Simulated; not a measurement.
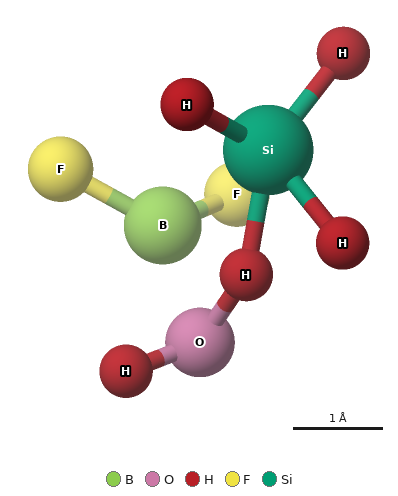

Figure 1. The starting structure (ball-and-stick view, seen at an oblique angle).

## Run report: BSiH₅OF₂, geometry relaxation (part 1 of 2)

The run: geometry relaxation of BSiH₅OF₂. Method and program: RKS r2SCAN-D4/def2-SVP.

The input holds or restrains some coordinates. It belongs to a series of runs on one base structure; here: pulled along the bonds that form and break, towards end B.

### Input
```yaml
crystal:
  periodic: [false, false, false]
  atoms:
    - { symbol: B, position_ang: [0.0, 0.0, 0.0] }
    - { symbol: O, position_ang: [0.0, 0.0, 1.76] }
    - { symbol: H, position_ang: [-0.9095, -0.2814, 2.0971] }
    - { symbol: F, position_ang: [1.1431, 0.0, -0.66] }
    - { symbol: F, position_ang: [-1.1431, 0.0, -0.66] }
    - { symbol: Si, position_ang: [0.1008, 2.1328, 0.7095] }
    - { symbol: H, position_ang: [0.6771, 2.1737, 2.0503] }
    - { symbol: H, position_ang: [0.9351, 2.9107, -0.2019] }
    - { symbol: H, position_ang: [-1.2441, 2.7001, 0.741] }
    - { symbol: H, position_ang: [0.0529, 1.1188, 1.7067] }
basis:
  gaussian: { orbitals: def2-SVP }
hamiltonian:
  xc: r2scan
  dispersion: d4
relax:
  f_tol: 0.15
  max_steps: 25
  restrain:
    - { distance: [0, 5], at: 1.95, k: 30.0 }
    - { distance: [9, 1], at: 1.01, k: 30.0 }
    - { distance: [0, 1], at: 2.61, k: 30.0 }
    - { distance: [9, 5], at: 2.66, k: 30.0 }
output:
  orbitals: {}
```

Run as:
```bash
dft run input.yaml --threads 4 --pin off --max-ram 5120MiB --backend cpu --events-out ev --progress --plain --runs-dir out
```

### Output
```
The last accepted step is kept in [file] (removed where the run ends without a failure and the disk answers)
Engine: dft, x86_64-unknown-linux-gnu
Functional definition: r2SCAN
  parameter k0 = 0.174
  parameter k1 = 0.065
  parameter a1 = 4.9479
  exchange = r2scan_x(k0 = k0, k1 = k1, a1 = a1)
  correlation = r2scan_c
1079 factors; their error is unknown
mean field evaluation 1: about -16096.8597 eV, gradient 5.0e1 eV
mean field evaluation 2: about -16088.2457 eV, gradient 8.6e1 eV
mean field evaluation 4: about -16101.1576 eV, gradient 4.8e0 eV
mean field evaluation 8: about -16101.2013 eV, gradient 7.3e-2 eV
mean field evaluation 16: about -16101.1359 eV, gradient 9.3e-5 eV
mean field -16101.13594692 eV, -591.7058323073 hartree, gradient 1.0e-5 eV, S^2 0.000000; 0 other end points of the search recorded, 0 dependent functions left out
the calculation of the forces begins
reference -16101.13595645 eV, -591.7058326575 hartree; 25, 25 occupied and 74, 74 virtual orbitals, 1079 factors
relax step   1: F+E_penalty+E_count = -16101.17902000 eV  Δ(F+E_penalty+E_count) = +0.000e0 eV  max|allowed force component| = 6.470e0 eV/Å  E_restraint = 35.32608293 eV  max|allowed force component, restraints' pulls added| = 3.488e1 eV/Å  Δτ_max = 0.0000 Å  (29 SCF iters, accepted)
  distance B 0 - Si 5 = 2.2500 Å
  distance H 9 - O 1 = 1.1213 Å
  distance B 0 - O 1 = 1.7600 Å
  distance H 9 - Si 5 = 1.4230 Å
these checks for a lower state are left out or cut short: starts, cluster_reference, orbital_swaps, neighbouring_geometries, increment
1079 factors; their error is unknown
mean field -16103.36221005 eV, -591.7876459682 hartree, gradient 2.2e-5 eV, S^2 0.000000; 0 other end points of the search recorded, 0 dependent functions left out
[... from here on the field's lines of each further geometry are left out, up to the last ...]
relax step   2: F+E_penalty+E_count = -16103.40563905 eV  Δ(F+E_penalty+E_count) = -2.227e0 eV  max|allowed force component| = 5.873e0 eV/Å  E_restraint = 18.13979801 eV  max|allowed force component, restraints' pulls added| = 2.107e1 eV/Å  Δτ_max = 0.1998 Å  (34 SCF iters, accepted)
relax step   3: F+E_penalty+E_count = -16104.18828539 eV  Δ(F+E_penalty+E_count) = -7.826e-1 eV  max|allowed force component| = 4.069e0 eV/Å  E_restraint = 7.37887143 eV  max|allowed force component, restraints' pulls added| = 1.346e1 eV/Å  Δτ_max = 0.1947 Å  (34 SCF iters, accepted)
relax step   4: F+E_penalty+E_count = -16104.67946437 eV  Δ(F+E_penalty+E_count) = -4.912e-1 eV  max|allowed force component| = 4.062e0 eV/Å  E_restraint = 1.76223737 eV  max|allowed force component, restraints' pulls added| = 7.399e0 eV/Å  Δτ_max = 0.1949 Å  (34 SCF iters, accepted)
relax step   5: F+E_penalty+E_count = -16105.12512894 eV  Δ(F+E_penalty+E_count) = -4.457e-1 eV  max|allowed force component| = 2.971e0 eV/Å  E_restraint = 0.16902104 eV  max|allowed force component, restraints' pulls added| = 2.996e0 eV/Å  Δτ_max = 0.1948 Å  (27 SCF iters, accepted)
relax step   6: F+E_penalty+E_count = -16105.52845230 eV  Δ(F+E_penalty+E_count) = -4.033e-1 eV  max|allowed force component| = 1.332e0 eV/Å  E_restraint = 0.01820769 eV  max|allowed force component, restraints' pulls added| = 9.486e-1 eV/Å  Δτ_max = 0.1940 Å  (35 SCF iters, accepted)
relax step   7: F+E_penalty+E_count = -16105.51513026 eV  Δ(F+E_penalty+E_count) = +1.332e-2 eV  max|allowed force component| = 1.225e0 eV/Å  E_restraint = 0.01598765 eV  max|allowed force component, restraints' pulls added| = 7.680e-1 eV/Å  Δτ_max = 0.1957 Å  (27 SCF iters, rejected (line search))
relax step   8: F+E_penalty+E_count = -16105.56453888 eV  Δ(F+E_penalty+E_count) = -3.609e-2 eV  max|allowed force component| = 9.823e-1 eV/Å  E_restraint = 0.02036891 eV  max|allowed force component, restraints' pulls added| = 3.691e-1 eV/Å  Δτ_max = 0.0979 Å  (28 SCF iters, accepted)
relax step   9: F+E_penalty+E_count = -16105.57833819 eV  Δ(F+E_penalty+E_count) = -1.380e-2 eV  max|allowed force component| = 1.066e0 eV/Å  E_restraint = 0.02198995 eV  max|allowed force component, restraints' pulls added| = 4.160e-1 eV/Å  Δτ_max = 0.0910 Å  (28 SCF iters, accepted)
relax step  10: F+E_penalty+E_count = -16105.60116765 eV  Δ(F+E_penalty+E_count) = -2.283e-2 eV  max|allowed force component| = 8.975e-1 eV/Å  E_restraint = 0.02247209 eV  max|allowed force component, restraints' pulls added| = 2.942e-1 eV/Å  Δτ_max = 0.1497 Å  (28 SCF iters, accepted)
relax step  11: F+E_penalty+E_count = -16105.61422699 eV  Δ(F+E_penalty+E_count) = -1.306e-2 eV  max|allowed force component| = 8.491e-1 eV/Å  E_restraint = 0.02118849 eV  max|allowed force component, restraints' pulls added| = 1.418e-1 eV/Å  Δτ_max = 0.1260 Å  (29 SCF iters, accepted)
relax step  12: F+E_penalty+E_count = -16105.60777033 eV  Δ(F+E_penalty+E_count) = +6.457e-3 eV  max|allowed force component| = 1.003e0 eV/Å  E_restraint = 0.01489151 eV  max|allowed force component, restraints' pulls added| = 5.576e-1 eV/Å  Δτ_max = 0.1937 Å  (27 SCF iters, rejected (line search))
relax step  13: F+E_penalty+E_count = -16105.61931622 eV  Δ(F+E_penalty+E_count) = -5.089e-3 eV  max|allowed force component| = 8.476e-1 eV/Å  E_restraint = 0.01996833 eV  max|allowed force component, restraints' pulls added| = 3.130e-1 eV/Å  Δτ_max = 0.0954 Å  (28 SCF iters, accepted)
the calculation of the forces begins
reference -16105.58287591 eV, -591.8692539334 hartree; 25, 25 occupied and 74, 74 virtual orbitals, 1079 factors
relax step  14: F+E_penalty+E_count = -16105.62571113 eV  Δ(F+E_penalty+E_count) = -6.395e-3 eV  max|allowed force component| = 8.239e-1 eV/Å  E_restraint = 0.02056589 eV  max|allowed force component, restraints' pulls added| = 4.224e-2 eV/Å  Δτ_max = 0.0820 Å  (29 SCF iters, accepted)
  distance B 0 - Si 5 = 1.9753 Å
  distance H 9 - O 1 = 0.9849 Å
  distance B 0 - O 1 = 2.6022 Å
  distance H 9 - Si 5 = 2.6660 Å
1079 factors; their error is unknown
mean field evaluation 128: about -16105.5829 eV, gradient 3.5e-3 eV
```

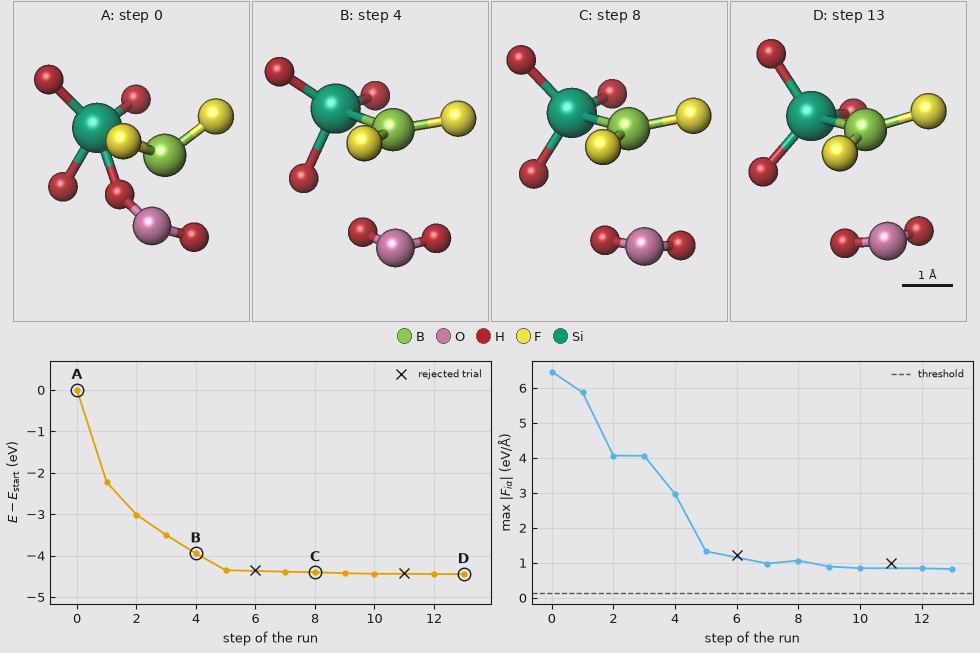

Figure 2. Frames of the restrained relaxation (ball-and-stick view, seen at a tilt) above the curves, on which the letters mark them (the first geometry is step 0 here and step 1 in the log).

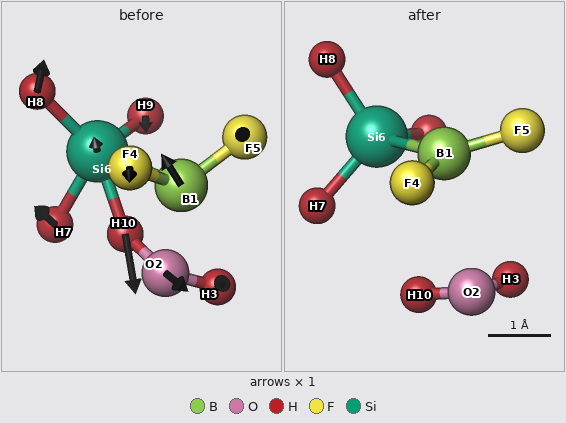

Figure 3. Before (left) and after (right) the restrained relaxation, at one scale (ball-and-stick view, seen at a tilt). The black arrows give the displacements, at true length. The atom that moves furthest after the best rigid fit is H10 (1.00 Å). Largest moves by element: H 1.00 Å, B 0.62 Å, O 0.53 Å, F 0.33 Å, Si 0.27 Å. Among the contacts that change: Si6–H10 1.423 → 2.666 Å, B1–Si6 2.250 → 1.975 Å, O2–H10 1.121 → 0.985 Å, O2–H3 1.010 → 0.967 Å. Bonds break: Si6–H10 (1.42 → 2.67 Å). Among the angles that change: F4–B1–Si6 96.8° → 121.7°, F5–B1–Si6 101.3° → 121.6°, H3–O2–H10 109.7° → 103.5°. The energy falls by 4.447 eV in 13 geometry steps. Largest force component: 6.5 eV/Å at the start, 0.82 eV/Å at the end. The line search rejected the trial steps at points 6, 11 (counted from 0) and went back. (Atoms are counted from 1 in the order of the input.)

```
mean field -16105.58286617 eV, -591.8692535756 hartree, gradient 1.2e-5 eV, S^2 0.000000; 1 other end points of the search recorded, 0 dependent functions left out
the calculation of the forces begins
reference -16105.58287591 eV, -591.8692539334 hartree; 25, 25 occupied and 74, 74 virtual orbitals, 1079 factors
Total energy: -16105.62572087 eV, -591.8708284567 hartree
Atom 0 at     0.157386     0.450652    -0.389191 Å, force    -0.046685    -0.760961    -0.117045 eV/Å
Atom 1 at    -0.330883    -0.247282     2.069642 Å, force     0.444017     0.637177     0.103541 eV/Å
Atom 2 at    -1.265743    -0.047839     2.217832 Å, force    -0.035336     0.020153     0.007722 eV/Å
Atom 3 at     1.283432    -0.227246    -0.570152 Å, force    -0.007169    -0.003763     0.000132 eV/Å
Atom 4 at    -0.947695    -0.086459    -0.896816 Å, force     0.020003     0.002174     0.001474 eV/Å
Atom 5 at     0.144087     2.231772     0.464849 Å, force    -0.006138     0.823876     0.185769 eV/Å
Atom 6 at     1.107827     2.272451     1.612585 Å, force     0.005963    -0.006764     0.003497 eV/Å
Atom 7 at     0.541101     3.337343    -0.464993 Å, force    -0.007661     0.000914     0.001388 eV/Å
Atom 8 at    -1.213420     2.564497     1.001392 Å, force     0.002668    -0.009561     0.005672 eV/Å
Atom 9 at     0.136207     0.506810     2.497553 Å, force    -0.369661    -0.703245    -0.192151 eV/Å
Dipole moment:    -0.204650     0.265576     0.388338 e Å
```

### Trajectory as extended XYZ (Å, eV, eV/Å), 11 of the 14 frames kept, from step=1 to step=14
```
10
Properties=species:S:1:pos:R:3:forces:R:3 step=1 energy=-16101.17902
B     0.0000    0.0000    0.0000    0.3445   6.4702   1.4564
O     0.0000    0.0000    1.7600   -2.0203  -4.7892   0.6221
H    -0.9095   -0.2814    2.0971    1.2350   0.1158  -0.2487
F     1.1431    0.0000   -0.6600    0.9926  -2.6456  -0.2036
F    -1.1431    0.0000   -0.6600   -0.9750  -2.2632  -0.0200
Si    0.1008    2.1328    0.7095   -0.3209   4.8199  -6.0397
H     0.6771    2.1737    2.0503    0.3085   0.7952   1.0755
H     0.9351    2.9107   -0.2019    0.5467   0.7164  -0.0600
H    -1.2441    2.7001    0.7410   -0.6166   0.6561   0.4143
H     0.0529    1.1188    1.7067    0.5055  -3.8756   3.0037
```

Time and hardware: the r2SCAN-D4/def2-SVP relaxation behind this (10 atoms in its input) needed 20 s of wall time on 4 threads of AMD EPYC 7B13 (Zen 3), with a peak memory of 0.19 GiB. The host was shared, so the time is rough. The program was a development build.
